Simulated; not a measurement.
# AlN (F-43m): F_N, q = −1, part 2 of 3

How does the lattice of AlN (F-43m) respond to F_N at charge −1, and which states lie at the filling edge? The model is a cell of 54 host atoms with 1 N taken out and 1 F put in.

Plane-wave PAW DFT, r2SCAN, HSE06 and PBE0; relaxation and single points of a defect supercell at fixed charge in a uniform background.

So far: Set-up; Geometry, r2SCAN.

## 2. Geometry, r2SCAN (continued)

Level of this step: plane-wave PAW DFT, r2SCAN; relaxation of all atoms of a supercell at fixed charge in a uniform background; PAW set soft_1.

Relaxation path:

| step | energy less that of the first step (eV) | largest force component (eV/Å) |
| --- | --- | --- |
| 1 | 0.0000 | 2.6396 |
| 2 | -1.4097 | 1.4267 |
| 3 | -2.5102 | 1.6184 |
| 4 | -2.9218 | 1.3304 |
| 5 | -3.0967 | 0.5392 |
| 6 | -3.1960 | 0.4393 |
| 7 | -3.2967 | 0.6375 |
| 8 | -3.4115 | 0.4496 |
| 9 | -3.4795 | 0.4831 |
| 10 | -3.5628 | 0.4901 |
| 11 | -3.6135 | 0.4210 |
| 12 | -3.6527 | 0.4454 |
| 13 | -3.7196 | 0.3777 |
| 14 | -3.7846 | 0.3238 |
| 15 | -3.8310 | 0.3446 |
| 16 | -3.7900 | 0.7208 |
| 17 | -3.8805 | 0.1744 |
| 18 | -3.8743 | 0.2161 |
| 19 | -3.8933 | 0.0544 |
| 20 | -3.8941 | 0.0458 |
| 21 | -3.8947 | 0.0134 |

Relaxation steps 16, 18 were tried and not accepted.

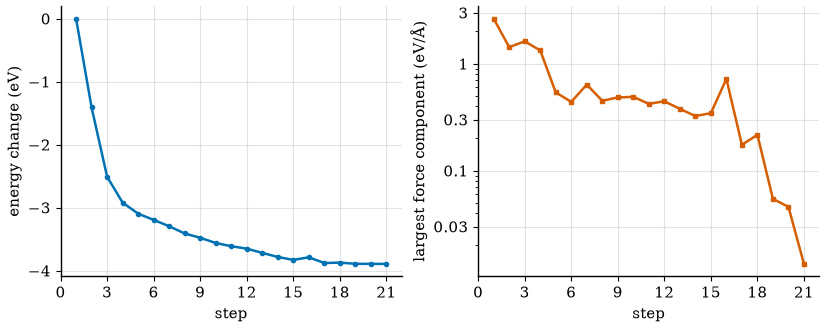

Energy and largest force along the relaxation.

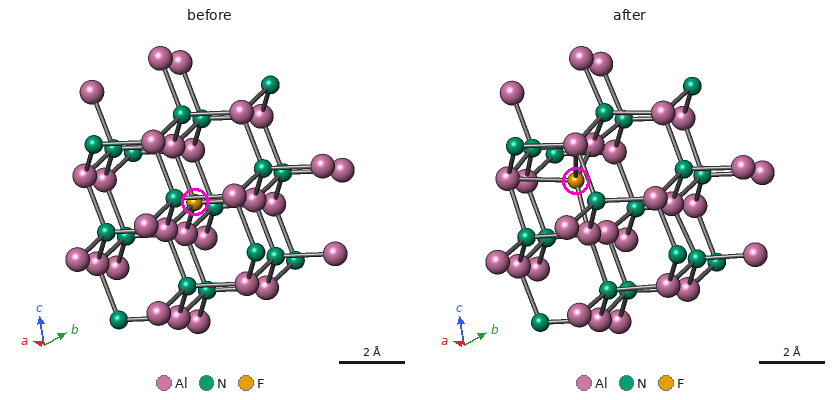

Before and after: the atoms that start within 5 Å of the centre. F28, which moves most, is ringed if it is among them.

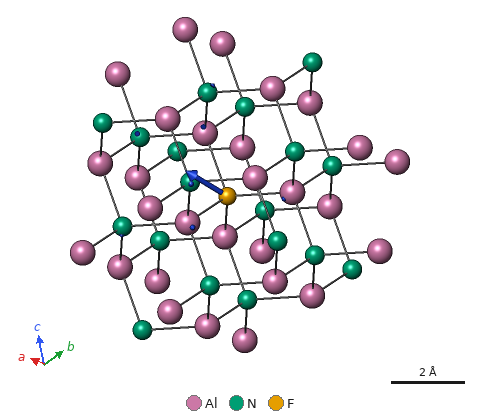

Displacements in the relaxation from the typed sites near the centre, scaled, the mean shift taken out; the longest in the cell stands for 1.72 Å.

The atoms that moved most (Å, from the sites as typed, ahead of the random displacement, the mean shift of all atoms taken out):

| atom | dx | dy | dz | length |
| --- | --- | --- | --- | --- |
| F28 | 0.021 | 1.723 | 0.021 | 1.723 |
| Al45 | -0.009 | -0.031 | 0.147 | 0.150 |
| N46 | -0.008 | 0.030 | 0.135 | 0.139 |
| N30 | 0.124 | -0.027 | -0.039 | 0.133 |
| Al29 | 0.042 | 0.003 | -0.119 | 0.127 |
| Al33 | -0.111 | 0.051 | 0.020 | 0.124 |
| N40 | -0.103 | -0.040 | 0.045 | 0.119 |
| N24 | 0.010 | 0.006 | -0.114 | 0.114 |

The largest force component ends at 0.0134 eV/Å, within the tolerance of 0.02 eV/Å. The energy fell by 3.89 eV, counted from the randomly displaced start.

Neighbours of F28 at the end:

| atom | distance (Å) |
| --- | --- |
| Al29 | 1.776 |
| Al45 | 1.783 |
| Al47 | 2.084 |
| Al41 | 2.133 |
| N30 | 2.329 |
| N40 | 2.347 |
| N46 | 2.351 |
| N24 | 2.366 |

## 3. Geometry, HSE06

A change of functional changes the forces, most of all where a carrier localises, so the structure is relaxed again under HSE06.

File qm1_M1.hrelax/input.yaml:

```yaml
crystal:
  checkpoint: "../qm1_M1.relax.run"
  host: checkpoint
total_charge: -1
basis:
  ecutwfc: 420
  xc_grid: 2
hamiltonian:
  xc: hse06
  pseudopotentials: { kind: paw, paw: { folder: soft_1 } }
kpoints:
  mp_grid: { grid: [1, 1, 1], shift: [0.25, 0.25, 0.25] }
magnetization:
  spin_polarized: true
  initial_magnetization: 1
  spin_locking: { lock_magnetization: hard }
scf:
  occupations: { method: fixed }
  max_iter: 80
output:
  forces: true
  charged_corrections:
    epsilon: 4.64
    static_epsilon: 8.51
    defect_position: [0.416667, 0.416667, 0.416667]
relax:
  f_tol: 0.03
  max_steps: 40
  escape_saddle: false
checkpoint:
  write: "../qm1_M1.hrelax.run"
  compress: false
  write_wavefunctions: true
  write_every: 100000
```

Launch:

```console
dft run input.yaml --threads 8 --pin off --max-ram 18841MiB --backend cpu --events-out ev --progress --plain --runs-dir out
```

Numbers of over 12 decimals in the logs are rounded to 6 here.

The program printed:

```text
[...]
Warning: kpoints.mp_grid.shift: disabling space-group detection — at a shift other than 0 and half a step a hybrid functional's run that is held to the crystal's symmetry can end above its lowest state, and by default nothing tells of it, so the full k-mesh [...]
crystal.checkpoint: the structure is that of <dir>, a `relax` run, at its step 21: its result, under r2scan at a charge of -1 e; 54 atoms read, 0 with a starting moment; this deck's functional is hse06; no density is read with it (checkpoint.read); [...]
exact exchange: scf.exx.singularity resolves to wigner_seitz, which cuts the screened interaction at the faces of the exchange supercell's Wigner-Seitz cell, so that each pair interacts once, at the shortest of its separations (the periodic images that this [...]
[...]
davidson cushion auto → on  (no smearing: the cushion is to keep the highest requested band from converging to the state above it; pin scf.eigensolver.cushion to override)
Crystal: 54 atoms, lattice volume = 563.102 Å³
Basis set: ecut = 420 eV, 10969 PW (Γ), exchange–correlation on 128×128×128 points (8 copies of the dense FFT grid, shifted against one another)
Bands: 164, of which v1, the nominal top of the filled ones, is band 110 counted from 1 (109 counted from 0)
Symmetry: 1 space group operations
k-points: 1
[...]
Starting moments: Σ|m| = 1 μB on 54 of 54 sites
[...]
SCF iter  14: F=-25359.943347 eV  HF=-25359.943347 eV  |F-HF|=5.49e-9  |Δ(HF+E_count)|=   2.10e-7  Δρ=2.40e-6 (↑2.40e-6 ↓1.47e-6)  dr2=5.25e-8  dr2_m=1.44e-8  M=1.000 μB ∫|m|=1.123 μB  ethr=6.29e-11  ⟨swp⟩=5.0  Hψ=1077  notcnv=0
SCF 1 converged in 14 iterations: F = -25359.943347 eV  dr2 = 5.25e-8
[...]
Starting moments: Σ|m| = 1 μB on 54 of 54 sites; this step starts from the density that it was given
[...]
Exchange kernel: α = 0.2500, screened, ω = 0.2079 Å⁻¹, Wigner–Seitz truncation, v(0) = 812.2802 eV·Å³, q-mesh 1×1×1, nearest image of the exchange supercell L = 9.27 Å, pair-density grid 40×40×40, without the augmentation charges, whose exchange is taken in [...]
Frozen-core exchange: fock
[...]
SCF iter   5: F=-25372.425350 eV  HF=-25372.425358 eV  |F-HF|=8.57e-6  |Δ(HF+E_count)|=   5.53e-5  Δρ=4.60e-5 (↑4.60e-5 ↓4.46e-5)  dr2=2.90e-5  dr2_m=3.99e-6  M=1.000 μB ∫|m|=1.189 μB  ethr=1.19e-7  ⟨swp⟩=5.0  Hψ=938  notcnv=0
SCF 2 stopped early in 5 iterations: F = -25372.425350 eV  dr2 = 2.90e-5
  Residual-converged pass: ⟨swp⟩=3.0  Hψ=830  notcnv=0  max |occ|·‖R‖ = 6.0e-6 eV (tolerance 6.7e-6 eV)  dr2=2.96e-5  dr2_m=4.01e-6  dr2_onsite=1.73e-6  max |Δocc| = 0.0e0
hybrid outer 1: dexx = +8.387e-2 eV, tail = 9.79e-5 eV
SCF iter   1: F=—  HF=-25372.425037 eV  |F-HF|=—  |Δ(HF+E_count)|=         —  Δρ=2.47e-5 (↑2.27e-5 ↓2.47e-5)  dr2=3.04e-6  dr2_m=1.87e-6  M=1.000 μB ∫|m|=1.190 μB  β_m=0.30  ethr=2.24e-7  ⟨swp⟩=5.5  Hψ=735  notcnv=0
[...]
SCF iter   5: F=-25372.425046 eV  HF=-25372.425046 eV  |F-HF|=2.67e-8  |Δ(HF+E_count)|=   4.24e-7  Δρ=1.99e-6 (↑1.99e-6 ↓1.96e-6)  dr2=5.95e-8  dr2_m=8.87e-9  M=1.000 μB ∫|m|=1.191 μB  ethr=6.09e-11  ⟨swp⟩=6.0  Hψ=1155  notcnv=0  defer=2
SCF 3 converged in 5 iterations: F = -25372.425046 eV  dr2 = 5.95e-8
[...]
hybrid outer 2: dexx = +4.693e-6 eV, tail = 1.45e-7 eV, Δε = 2.63e-3 eV (about 1.39e-4 eV left of the loop's levels), ΔF = 1.93e-3 eV/Å (tail 1.04e-3)
this state was not tested for a lower state beside it, because the functional holds exact exchange (a hybrid, or Hartree-Fock), whose exchange loop this test does not read (fock_operator); [...]
relax step   1: F+E_penalty+E_count = -25372.42504636 eV  Δ(F+E_penalty+E_count) = +0.000e0 eV  max|allowed force component| = 5.980e-2 eV/Å  Δτ_max = 0.0000 Å  (24 SCF iters, accepted)
[...]
relax step   2: F+E_penalty+E_count = -25372.42576256 eV  Δ(F+E_penalty+E_count) = -7.162e-4 eV  max|allowed force component| = 3.743e-2 eV/Å  Δτ_max = 0.0050 Å  (7 SCF iters, accepted)
relax step   3: F+E_penalty+E_count = -25372.42608976 eV  Δ(F+E_penalty+E_count) = -3.272e-4 eV  max|allowed force component| = 3.073e-2 eV/Å  Δτ_max = 0.0032 Å  (13 SCF iters, accepted)
[...]
relax step   4: F+E_penalty+E_count = -25372.42634255 eV  Δ(F+E_penalty+E_count) = -2.528e-4 eV  max|allowed force component| = 2.666e-2 eV/Å  Δτ_max = 0.0044 Å  (12 SCF iters, accepted)
hybrid SCF converged: 2 outer / 12 inner (+0 warm-up), last move |dexx| = 5.70e-8 eV, tail = 2.50e-9 eV
Magnetization: 1.0000 μB (110.0000 up, 109.0000 down)
Absolute magnetization: 1.1906 μB (∫|ρ↑−ρ↓|, with the PAW one-centre terms)
[...]
Per-site moments (μB) at R_I (Å): [(0.000472855, 0.778615), (0.000390474, 0.773706), (-0.000265812, 0.766080), [... 51 left out ...]
Free energy (F): -25372.426343 eV
[...]
Internal energy: -25372.426343 eV  (E = F + TS)
E sigma→0 (E₀):  -25372.426343 eV
Fermi energy:    10.061054 (↑ 10.061054, ↓ 7.481918) eV
[...]
--- Forces (eV/Å), atoms counted from 1 ---
  atom   1  Al    -0.00010382     0.00003658     0.00017520
  atom   2  N      0.00012508     0.00039485     0.00112247
  [... 7 atoms left out ...]
  atom  10  N      0.00205803    -0.00055339    -0.00239540
  [... 5 atoms left out ...]
  atom  16  N      0.00914803    -0.00967757    -0.00346885
  [... 5 atoms left out ...]
  atom  22  N     -0.00096149     0.00228296    -0.00293695
  [... 3 atoms left out ...]
  atom  26  N     -0.00971347    -0.00880942     0.00183213
  atom  27  Al     0.00650456     0.00527478     0.01148032
  atom  28  F     -0.00118118    -0.02665180    -0.00517182
  atom  29  Al    -0.00380337     0.01383946     0.01058328
  [... 3 atoms left out ...]
  atom  33  Al    -0.01137551     0.00553007    -0.00448822
  atom  34  N      0.00694013     0.00323746     0.00091961
  [... 10 atoms left out ...]
  atom  45  Al     0.01027644    -0.00697873    -0.00259388
  [... 9 atoms left out ...]
  max |Σ_I F_I| component: 4.14e-4 eV/Å
--- Charged-cell corrections in eV (Makov–Payne, q = -1.000 e, ε = 8.510) ---
[...]
E_corr1          = +0.295917  (monopole, q²α_M/2εL)
[...]
--- Band table (eV) ---
[...]
guard bands above this table: 15 of the run's 164 bands. The solve was not asked for them (output.publish_guard_bands: true or output.eigenvalues: true publishes all)
--- Relaxed structure (4 steps of the walk, 4 accepted, 0 SCFs on fresh bases) ---
  F+E_penalty+E_count = -25372.42634255 eV   max|allowed force component| = 2.666e-2 eV/Å
  atoms:
    - { symbol: Al, position: [-0.002701, 0.002396, -0.003552] }
    - { symbol: N, position: [0.082260, 0.084790, 0.080130] }
    [... 7 atoms left out ...]
    - { symbol: N, position: [0.080615, 0.420025, 0.414487] }
    [... 5 atoms left out ...]
    - { symbol: N, position: [0.089532, 0.746583, 0.412770] }
    [... 5 atoms left out ...]
    - { symbol: N, position: [0.417223, 0.083976, 0.414979] }
    [... 3 atoms left out ...]
    - { symbol: N, position: [0.413842, 0.417528, 0.087371] }
    - { symbol: Al, position: [0.329157, 0.336810, 0.341477] }
    - { symbol: F, position: [0.548157, 0.288462, 0.547587] }
    - { symbol: Al, position: [0.321844, 0.326717, 0.680203] }
    [... 3 atoms left out ...]
    - { symbol: Al, position: [0.348279, 0.655199, 0.326957] }
    - { symbol: N, position: [0.414272, 0.751306, 0.418468] }
    [... 10 atoms left out ...]
    - { symbol: Al, position: [0.676991, 0.346066, 0.318765] }
    [... 9 atoms left out ...]
```

Run time: 4.5 min. Hardware: 8 threads of Arm Neoverse V2, shared host; peak memory 2.1 GiB.

The steps of the relaxation:

| step | energy less that of the first step (eV) | largest force component (eV/Å) |
| --- | --- | --- |
| 1 | 0.0000 | 0.0598 |
| 2 | -0.0007 | 0.0374 |
| 3 | -0.0010 | 0.0307 |
| 4 | -0.0013 | 0.0267 |

The atoms that moved most (Å):

| atom | dx | dy | dz | length |
| --- | --- | --- | --- | --- |
| Al29 | 0.007 | 0.008 | 0.000 | 0.011 |
| Al27 | -0.004 | -0.005 | -0.002 | 0.007 |
| F28 | 0.001 | -0.005 | 0.000 | 0.006 |

The largest force component ends at 0.0267 eV/Å, within the tolerance of 0.03 eV/Å. The energy fell by 0.00 eV.

Neighbours of F28 at the end:

| atom | distance (Å) |
| --- | --- |
| Al29 | 1.775 |
| Al45 | 1.784 |
| Al47 | 2.088 |
| Al41 | 2.135 |
| N30 | 2.329 |
| N40 | 2.347 |
| N46 | 2.352 |
| N24 | 2.365 |

## 4. Levels and charges at this geometry

Defect states can disperse in a cell of this size, so the energy is taken again at a 2×2×2 shifted mesh, on the relaxed structure. This run also reports how far each state near the gap is spread, and the spin density at the nuclei.

The sampling is now a 2×2×2 shifted mesh.

File qm1_M1.hyb/input.yaml:

```yaml
crystal:
  checkpoint: "../qm1_M1.hrelax.run"
  host: checkpoint
total_charge: -1
basis:
  ecutwfc: 420
  xc_grid: 2
hamiltonian:
  xc: hse06
  pseudopotentials: { kind: paw, paw: { folder: soft_1 } }
kpoints:
  mp_grid: { grid: [2, 2, 2], shift: [0.5, 0.5, 0.5] }
magnetization:
  spin_polarized: true
  initial_magnetization: 1
  spin_locking: { lock_magnetization: hard }
scf:
  occupations: { method: fixed }
  max_iter: 80
output:
  forces: true
  charged_corrections:
    epsilon: 4.64
    static_epsilon: 8.51
    defect_position: [0.416667, 0.416667, 0.416667]
  eigenvalues: true
  eigenstates: { localisation: true }
  populations: true
  efg: {}
  write_density: true
  write_potential: true
  volumetric_format: npy
checkpoint:
  read: "../qm1_M1.hrelax.run"
  write: "../qm1_M1.hyb.run"
  compress: false
  write_wavefunctions: false
  write_every: 100000
```

The program printed:

```text
[...]
Crystal: 54 atoms, lattice volume = 563.102 Å³
Basis set: ecut = 420 eV, 10969 PW (Γ), exchange–correlation on 128×128×128 points (8 copies of the dense FFT grid, shifted against one another)
Bands: 164, of which v1, the nominal top of the filled ones, is band 110 counted from 1 (109 counted from 0)
Symmetry: 1 space group operations
[...]
k-points: 4 of 8 (time reversal used)
[...]
Stability of the state it starts from, as read at its close in the collinear treatment: not read, because the functional holds exact exchange (a hybrid, or Hartree-Fock), whose exchange loop this test does not read (fock_operator); its run was given moments
[...]
Frozen-core exchange: fock
[...]
E_corr1          = +0.542727  (monopole, q²α_M/2εL)
  F Makov-Payne    = n/a  (the rows are of the electrons' constant alone; dft place-levels tells what screens the charge)
[...]
--- Band table (eV; the first three rows and the last of 8) ---
[...]
[... further k-points left out ...]
--- Löwdin populations: 54 sites ---
  site symbol       q [e]    m [muB]
     0     Al      1.9101     0.0014
     1      N      6.0441     0.0004
  [... 7 atoms left out ...]
     9      N      6.0472     0.0282
  [... 5 atoms left out ...]
    15      N      6.0221    -0.0021
  [... 5 atoms left out ...]
    21      N      6.0281     0.0209
  [... 3 atoms left out ...]
    25      N      6.0275    -0.0072
    26     Al      2.2577     0.1079
    27      F      7.4524     0.0071
    28     Al      2.0123     0.1536
  [... 3 atoms left out ...]
    32     Al      2.2767     0.1182
    33      N      6.0300     0.0295
  [... 10 atoms left out ...]
    44     Al      2.0544     0.1861
  [... 9 atoms left out ...]
  spilling = 0.008243 (of n_electrons = 219.000000)
[key lines of the parts left out:]
Magnetization: 1.0000 μB (110.0000 up, 109.0000 down)
Free energy (F): -25374.284535 eV
Fermi energy:    10.101127 (↑ 10.101127, ↓ 7.785753) eV
```

The job ended after 6.3 min (8 threads; peak memory 8.1 GiB; 48 min of CPU time).

Under HSE06 at a 2×2×2 shifted mesh the largest force component on this structure is 0.23 eV/Å, so it isn't at rest in these settings.

States next to the filling edge at the first k-point, on the run's own zero (eigenstates.tsv). The participation number counts the atoms that a state is spread over, of 54; bands count from 0.

| spin | band | energy (eV) | occupation | participation | largest share on | share |
| --- | --- | --- | --- | --- | --- | --- |
| down | 103 | 5.704 | 1.00 | 26.6 | N24 | 0.07 |
| down | 104 | 5.759 | 1.00 | 28.1 | N22 | 0.07 |
| down | 105 | 5.798 | 1.00 | 27.0 | N40 | 0.09 |
| down | 106 | 5.966 | 1.00 | 26.7 | N40 | 0.07 |
| down | 107 | 6.007 | 1.00 | 29.1 | N40 | 0.07 |
| down | 108 | 7.517 | 1.00 | 9.1 | Al33 | 0.21 |
| down | 109 | 11.496 | 0.00 | 25.1 | Al33 | 0.12 |
| down | 110 | 11.773 | 0.00 | 30.1 | Al29 | 0.08 |
| down | 111 | 11.890 | 0.00 | 42.1 | Al27 | 0.07 |
| down | 112 | 11.936 | 0.00 | 46.3 | Al29 | 0.04 |
| down | 113 | 11.999 | 0.00 | 37.6 | Al45 | 0.07 |
| up | 104 | 5.742 | 1.00 | 27.4 | N40 | 0.07 |
| up | 105 | 5.784 | 1.00 | 27.3 | N40 | 0.09 |
| up | 106 | 5.954 | 1.00 | 26.3 | N40 | 0.08 |
| up | 107 | 5.996 | 1.00 | 28.9 | N40 | 0.07 |
| up | 108 | 7.123 | 1.00 | 10.7 | Al33 | 0.19 |
| up | 109 | 10.101 | 1.00 | 13.3 | Al45 | 0.14 |
| up | 110 | 11.562 | 0.00 | 29.0 | Al27 | 0.09 |
| up | 111 | 11.721 | 0.00 | 30.5 | Al29 | 0.09 |
| up | 112 | 11.892 | 0.00 | 39.8 | Al27 | 0.06 |
| up | 113 | 11.932 | 0.00 | 46.8 | Al17 | 0.03 |
| up | 114 | 12.375 | 0.00 | 41.6 | Al33 | 0.06 |

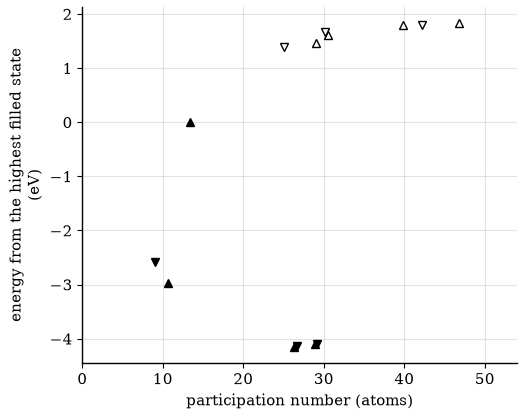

States next to the filling edge at the first k-point: energy against spread. Filled marks are occupied, open marks empty; triangles up and down are the spins.

Under HSE06 at the first k-point of a 2×2×2 shifted mesh, the highest filled state is spin up, spread over 13 of 54 atoms, and the lowest empty one, 1.40 eV above it, is spin down, spread over 25 of 54 atoms.

Valence electrons by atom (Löwdin), nearest atoms first, with the excess over far atoms of the same element, which can also hold differences between inequivalent host sites (the log counts sites from 0):

| atom | distance from the centre (Å) | electrons | excess |
| --- | --- | --- | --- |
| F28 | 1.72 | 7.452 | - |
| Al33 | 1.81 | 2.277 | 0.359 |
| Al27 | 1.84 | 2.258 | 0.340 |
| Al45 | 1.97 | 2.054 | 0.136 |
| Al29 | 2.00 | 2.012 | 0.094 |
| N16 | 3.05 | 6.022 | -0.018 |
| N26 | 3.06 | 6.027 | -0.013 |
| N22 | 3.09 | 6.028 | -0.012 |

The largest moments in the atoms' spheres: N44 0.03, N12 0.03, N32 0.02, N10 0.02, N34 0.02, N46 0.02 μB.

Contact couplings A = (2/3) μ0 ge μB gN μN ρs / (2S h), for each element's most abundant magnetic isotope:

| atom | isotope | distance from the centre (Å) | contact spin density (e/Å³) | A (MHz) |
| --- | --- | --- | --- | --- |
| Al45 | 27Al | 1.97 | 0.936 | 161.7 |
| Al29 | 27Al | 2.00 | 0.700 | 121.0 |
| Al27 | 27Al | 1.84 | 0.618 | 106.7 |
| Al33 | 27Al | 1.81 | 0.378 | 65.3 |
| F28 | 19F | 1.72 | 0.0398 | 24.8 |
| N44 | 14N | 3.16 | 0.412 | 19.7 |
| Al7 | 27Al | 4.75 | 0.110 | 19.1 |
| N12 | 14N | 3.13 | 0.336 | 16.1 |
| N34 | 14N | 3.10 | 0.312 | 14.9 |
| Al21 | 27Al | 4.76 | 0.0842 | 14.5 |

[end of part 2 of 3]

[Logs are printed without paths, hosts, clocks, repeated set-up lines and the standing remarks that a program may print on its own settings, such as how far it seeks lower states.]

[Hosts, paths, dates, database ids (printed as entryN), source tags and the programs' standing remarks are cut or masked in the printed files.]

[A defect's name tells the site on which it was built; relaxed atoms can leave that site.]

[For some hosts the program warned that the k-mesh of the response run may be too coarse for force constants and the static dielectric constant; such warnings are not shown here.]
